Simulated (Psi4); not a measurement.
Geometry relaxation, with input and output: HCl (part 1 of 2)

System: HCl.
Method: PBE/def2-SVPD, RKS (Psi4 1.11).

The geometry comes from this level: PBE0-D4/def2-TZVP.

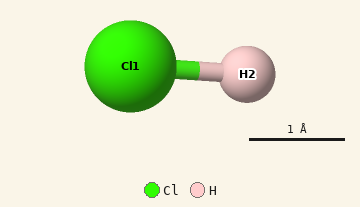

Figure 1. The starting structure (ball-and-stick view, seen at a tilt; atoms are numbered from 1 in the order of the input). Bond lengths as drawn: Cl–H 1.28 Å.

### Input (input.inp)
```
memory 1600 mb

molecule mol {
  Cl     0.546000    -0.178500     0.280800
  H     -0.546000     0.178500    -0.280800
  symmetry c1
}


energy_value = optimize("pbe/def2-SVPD")
print_variables()
```

Hardware: 1 thread of AMD EPYC 7571, 64 GiB of memory available, shared host.

Launched with:
```bash
psi4 input.inp input.out -n 1
```

### Output
```
Psi4 1.11 release

gradient() will perform analytic gradient computation.

   => Loading Basis Set <=

    Name: DEF2-SVPD
    Role: ORBITAL
    Keyword: BASIS

         ---------------------------------------------------------
                                   SCF
                              RKS Reference
                        1 Threads,   1525 MiB Core
         ---------------------------------------------------------

  ==> Geometry <==

    Molecular point group: c1
    Full point group: C_inf_v

    Geometry (in Angstrom), charge = 0, multiplicity = 1:

       Center              X                  Y                   Z               Mass
    ------------   -----------------  -----------------  -----------------  -----------------
         CL          -0.000000000000     0.000000000000     0.035823152977    34.968852682000
         H            0.000000000000    -0.000000000000    -1.242968292099     1.007825032230

  Running in c1 symmetry.

  Rotational constants: A = ************  B =     10.52329  C =     10.52329 [cm^-1]
  Rotational constants: A = ************  B = 315480.32967  C = 315480.32967 [MHz]
  Nuclear repulsion =    7.034776949773978

  Charge       = 0
  Multiplicity = 1
  Electrons    = 18
  Nalpha       = 9
  Nbeta        = 9

  ==> Algorithm <==

  SCF Algorithm Type is DF.
  DIIS enabled.
  MOM disabled.
  Fractional occupation disabled.
  Guess Type is SAD.
  Energy threshold   = 1.00e-08
  Density threshold  = 1.00e-08
  Integral threshold = 1.00e-12

  ==> Primary Basis <==

  Basis Set: DEF2-SVPD
    Blend: DEF2-SVPD
    Number of shells: 15
    Number of basis functions: 35
    Number of Cartesian functions: 37
    Spherical Harmonics?: true
    Max angular momentum: 2

  ==> DFT Potential <==

   => LibXC <=

    Version 7.1.2

   => Composite Functional: PBE <=

    PBE GGA Exchange-Correlation Functional

    Deriv               =              1
    GGA                 =           TRUE
    Meta                =          FALSE

    Exchange Hybrid     =          FALSE
    MP2 Hybrid          =          FALSE

   => Exchange Functionals <=

    1.0000     XC_GGA_X_PBE

   => Correlation Functionals <=

    1.0000     XC_GGA_C_PBE

   => LibXC Density Thresholds  <==

    XC_GGA_C_PBE:  1.00E-12
    XC_GGA_X_PBE:  1.00E-15

   => Molecular Quadrature <=

    Radial Scheme          =       TREUTLER
    Pruning Scheme         =           NONE
    Nuclear Scheme         =       TREUTLER

    Blocking Scheme        =         OCTREE
    BS radius alpha        =              1
    Pruning alpha          =              1
    Radial Points          =             75
    Spherical Points       =            302
    Total Points           =          43983
    Total Blocks           =            410
    Max Points             =            251
    Max Functions          =             35
    Weights Tolerance      =       1.00E-15

   => Loading Basis Set <=

    Name: (DEF2-SVPD AUX)
    Role: JKFIT
    Keyword: DF_BASIS_SCF

  ==> Integral Setup <==

  DFHelper Memory: AOs need 0.002 GiB; user supplied 1.075 GiB.
  SCF_SUBTYPE=INCORE selected. In-core MEM_DF algorithm will be used.
  Using in-core AOs.

  ==> MemDFJK: Density-Fitted J/K Matrices <==

    J tasked:                   Yes
    K tasked:                    No
    wK tasked:                   No
    Memory [MiB]:              1100
    Algorithm:                 Core
    Schwarz Cutoff:           1E-12
    Mask sparsity (%):       0.0000
    Fitting Condition:        1E-10

   => Auxiliary Basis Set <=

  Basis Set: (DEF2-SVPD AUX)
    Blend: DEF2-UNIVERSAL-JKFIT
    Number of shells: 44
    Number of basis functions: 146
    Number of Cartesian functions: 175
    Spherical Harmonics?: true
    Max angular momentum: 4

  Cached 100.0% of DFT collocation blocks in 0.042 [GiB].

  Minimum eigenvalue in the overlap matrix is 7.5320295852E-03.
  Reciprocal condition number of the overlap matrix is 1.9729465734E-03.
    Using symmetric orthogonalization.

  ==> Pre-Iterations <==

  SCF Guess: Superposition of Atomic Densities via on-the-fly atomic UHF (no occupation information).

   -------------------------
    Irrep   Nso     Nmo
   -------------------------
     A         35      35
   -------------------------
    Total      35      35
   -------------------------

  ==> Iterations <==

                           Total Energy        Delta E     RMS |[F,P]|

   @DF-RKS iter SAD:  -460.39908407613615   -4.60399e+02   0.00000e+00
   @DF-RKS iter   1:  -460.44614611400851   -4.70620e-02   6.57218e-03 DIIS/ADIIS
   @DF-RKS iter   2:  -460.43629077288284    9.85534e-03   7.59939e-03 DIIS/ADIIS
   @DF-RKS iter   3:  -460.47371029487852   -3.74195e-02   6.58652e-04 DIIS/ADIIS
   @DF-RKS iter   4:  -460.47406816536369   -3.57870e-04   1.08477e-04 DIIS/ADIIS
   @DF-RKS iter   5:  -460.47407686371247   -8.69835e-06   1.30308e-05 DIIS
   @DF-RKS iter   6:  -460.47407700172511   -1.38013e-07   1.30226e-06 DIIS
   @DF-RKS iter   7:  -460.47407700292149   -1.19638e-09   4.49316e-08 DIIS
   @DF-RKS iter   8:  -460.47407700292399   -2.50111e-12   1.89517e-09 DIIS
  Energy and wave function converged.

  ==> Post-Iterations <==

   Electrons on quadrature grid:
      Ntotal   =   17.9999999522 ; deviation = -4.783e-08

    Orbital Energies [Eh]
    ---------------------

    Doubly Occupied:

       1A   -100.664695     2A     -9.197873     3A     -7.028900
       4A     -7.017730     5A     -7.017730     6A     -0.778312
       7A     -0.435673     8A     -0.297417     9A     -0.297417

    Virtual:

      10A     -0.033572    11A      0.049734    12A      0.062151
      13A      0.074241    14A      0.074241    15A      0.143468
      16A      0.143468    17A      0.189016    18A      0.189016
      19A      0.284265    20A      0.288777    21A      0.332164
      22A      0.332164    23A      0.584922    24A      0.737247
      25A      0.837238    26A      0.837238    27A      0.878834
      28A      0.878834    29A      0.999314    30A      1.002715
      31A      1.002715    32A      1.316251    33A      1.595076
      34A      1.595076    35A      2.231243

    Final Occupation by Irrep:
              A
    DOCC [     9 ]
    NA   [     9 ]
    NB   [     9 ]

  @DF-RKS Final Energy:  -460.47407700292399

   => Energetics <=

    Nuclear Repulsion Energy =              7.0347769497739776
    One-Electron Energy =                -649.4808965214649561
    Two-Electron Energy =                 210.3486300576149404
    DFT Exchange-Correlation Energy =     -28.3765874888480418
    Empirical Dispersion Energy =           0.0000000000000000
    VV10 Nonlocal Energy =                  0.0000000000000000
    Total Energy =                       -460.4740770029239911

Computation Completed

Properties will be evaluated at   0.000000,   0.000000,   0.000000 [a0]

Properties computed using the SCF density matrix

 Multipole Moments:

 ------------------------------------------------------------------------------------
     Multipole            Electronic (a.u.)      Nuclear  (a.u.)        Total (a.u.)
 ------------------------------------------------------------------------------------

 L = 1.  Multiply by 2.5417464519 to convert [e a0] to [Debye]
 Dipole X            :         -0.0000000            0.0000000           -0.0000000
 Dipole Y            :         -0.0000000           -0.0000000           -0.0000000
 Dipole Z            :          0.7604626           -1.1980385           -0.4375759
 Magnitude           :                                                    0.4375759

 ------------------------------------------------------------------------------------

	total time  =          2 seconds =       0.03 minutes

         ------------------------------------------------------------
                                   SCF GRAD
         ------------------------------------------------------------

  ==> Geometry <==

    Molecular point group: c1
    Full point group: C_inf_v

    Geometry (in Angstrom), charge = 0, multiplicity = 1:

       Center              X                  Y                   Z               Mass
    ------------   -----------------  -----------------  -----------------  -----------------
         CL          -0.000000000000     0.000000000000     0.035823152977    34.968852682000
         H            0.000000000000    -0.000000000000    -1.242968292099     1.007825032230

  Nuclear repulsion =    7.034776949773978

  ==> Basis Set <==

  Basis Set: DEF2-SVPD
    Blend: DEF2-SVPD
    Number of shells: 15
    Number of basis functions: 35
    Number of Cartesian functions: 37
    Spherical Harmonics?: true
    Max angular momentum: 2

  ==> DFJKGrad: Density-Fitted SCF Gradients <==

    Gradient:                    1
    J tasked:                  Yes
    K tasked:                   No
    wK tasked:                  No
    Integrals threads:           1
    Memory [MiB]:             1144
    Schwarz Cutoff:          1E-12
    Fitting Condition:       1E-10

   => Auxiliary Basis Set <=

  Basis Set: (DEF2-SVPD AUX)
    Blend: DEF2-UNIVERSAL-JKFIT
    Number of shells: 44
    Number of basis functions: 146
    Number of Cartesian functions: 175
    Spherical Harmonics?: true
    Max angular momentum: 4

  ==> DFT Potential <==

   => LibXC <=

    Version 7.1.2

   => Composite Functional: PBE <=

    PBE GGA Exchange-Correlation Functional

    Deriv               =              1
    GGA                 =           TRUE
    Meta                =          FALSE

    Exchange Hybrid     =          FALSE
    MP2 Hybrid          =          FALSE

   => Exchange Functionals <=

    1.0000     XC_GGA_X_PBE

   => Correlation Functionals <=

    1.0000     XC_GGA_C_PBE

   => LibXC Density Thresholds  <==

    XC_GGA_C_PBE:  1.00E-12
    XC_GGA_X_PBE:  1.00E-15

   => Molecular Quadrature <=

    Radial Scheme          =       TREUTLER
    Pruning Scheme         =           NONE
    Nuclear Scheme         =       TREUTLER

    Blocking Scheme        =         OCTREE
    BS radius alpha        =              1
    Pruning alpha          =              1
    Radial Points          =             75
    Spherical Points       =            302
    Total Points           =          43983
    Total Blocks           =            410
    Max Points             =            251
    Max Functions          =             35
    Weights Tolerance      =       1.00E-15

  -Total Gradient:
     Atom            X                  Y                   Z
    ------   -----------------  -----------------  -----------------
       1        0.000000000000     0.000000000000    -0.012612350816
       2        0.000000000000    -0.000000000000     0.012608511060

	total time  =          1 seconds =       0.02 minutes

    			-----------------------------------------

    			 OPTKING 3.0: for geometry optimizations

    			        with contributions from

    			-----------------------------------------

	                            ===> Fragment 1 <==

	 Z (Atomic Numbers)          Masses                          Geom
	      17.000000            34.968853         -0.00000000  0.00000000  0.06769595
	       1.000000             1.007825          0.00000000 -0.00000000 -2.34886965

	 - Coordinate -           - BOHR/RAD -       - ANG/DEG -
	 R(1,2)           =         2.416566           1.278791

	        --- Internal Coordinate Step in ANG or DEG, aJ/ANG or AJ/DEG ---
	-------------------------------------------------------------------------------
	           Coordinate      Previous         Force          Change          New
	           ----------      --------        ------          ------        ------
	               R(1,2)       1.27879        0.10389        0.02083       1.29962
	-------------------------------------------------------------------------------

	                                 ==> Convergence Check <==

	Measures of convergence in internal coordinates in au.

	Criteria marked as inactive (o), active & met (*), and active & unmet ( ).

	----------------------------------------------------------------------------------------------~
	   Step    Total Energy     Delta E     Max Force     RMS Force      Max Disp      RMS Disp   ~
	----------------------------------------------------------------------------------------------~
	  Convergence Criteria     1.00e-06 *    3.00e-04 *             o    1.20e-03 *             o~
	----------------------------------------------------------------------------------------------~
	     1    -460.47407700   -4.60e+02      1.26e-02      1.26e-02 o    3.94e-02      3.94e-02 o  ~
	----------------------------------------------------------------------------------------------

Next Geometry in Ang
	Fragment 1 (Ang)

	   Cl  -0.0000000000   0.0000000000   0.0462360585
	    H   0.0000000000  -0.0000000000  -1.2533811976

    Structure for next step:
    Molecular point group: c1
    Full point group: C_inf_v

    Geometry (in Angstrom), charge = 0, multiplicity = 1:

    CL          -0.000000000000     0.000000000000     0.036406552418
    H            0.000000000000    -0.000000000000    -1.263210703699

gradient() will perform analytic gradient computation.

   => Loading Basis Set <=

    Name: DEF2-SVPD
    Role: ORBITAL
    Keyword: BASIS

         ---------------------------------------------------------
                                   SCF
                              RKS Reference
                        1 Threads,   1525 MiB Core
         ---------------------------------------------------------

  ==> Geometry <==
```

The Psi4 run behind this (2 atoms in its input) took 8.7 s on one thread of AMD EPYC 7571. The machine was shared, so the time is rough.
